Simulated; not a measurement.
## Geometry relaxation of AlH₃SO

The run: geometry relaxation of AlH₃SO. Method and program: CCSDT(Q)/STO-6G, RHF.

The geometry comes from this level: PBE0-D4/def2-TZVP.

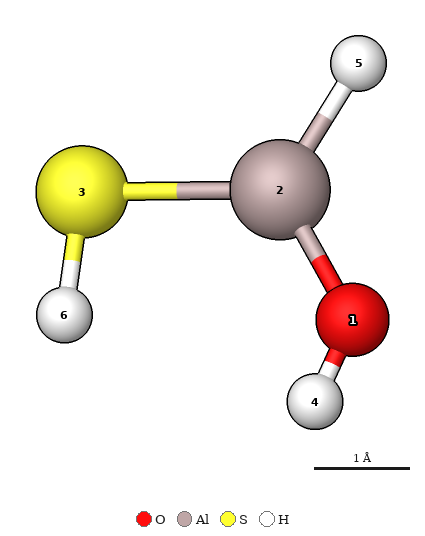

Figure 1. The structure as given in the input (ball-and-stick view, seen at a tilt; atoms are numbered from 1 in the order of the input). Sticks mark near contacts.

Input
```yaml
basis:
  gaussian:
    orbitals: STO-6G.json
    fitting: {mean_field: def2-universal-jfit.json, correlation: cc-pVDZ-rifit.json}
    nuclear_model: gaussian
    symmetry_tolerance_ang: 0.05
crystal:
  periodic: [false, false, false]
  atoms:
    - {symbol: O, position_ang: [-1.108900, -0.531100, -0.885000]}
    - {symbol: Al, position_ang: [0.267100, 0.390800, -0.551000]}
    - {symbol: S, position_ang: [1.228200, 0.385700, 1.412200]}
    - {symbol: H, position_ang: [-1.564400, -1.105800, -0.273700]}
    - {symbol: H, position_ang: [0.868700, 1.276400, -1.698100]}
    - {symbol: H, position_ang: [0.351400, -0.480000, 1.949300]}
hamiltonian: {pseudopotentials: {relativity: none}}
correlation: {method: ccsdt_q, diis_vectors: 5}
accuracy: high
relax: {escape_saddle: false}
output: {orbitals: {seedname: orbitals}}
```

Launch command:
```bash
dft run molecule.yaml --threads 1 --pin off --max-ram 2610MiB --events-out events.jsonl --progress --plain --runs-dir runs
```

What the program printed
```
Error: invalid value for `basis.gaussian.symmetry_tolerance_ang`: it would undo steps that are shorter; leave it out where atoms move
```

Outcome

```json
{"quantity": "outcome", "value": "refused by the program"}
{"quantity": "hardware", "value": "1 thread of Arm Neoverse V2, 128 GiB of memory available, shared host"}
```

Diagnosis

The program refused the input: “invalid value for `basis.gaussian.symmetry_tolerance_ang`: it would undo steps that are shorter; leave it out where atoms move”

The run behind this (6 atoms in its input) lasted 0.02 s of wall time on one thread of Arm Neoverse V2. The machine was shared, so the time is rough. The program was a development build.
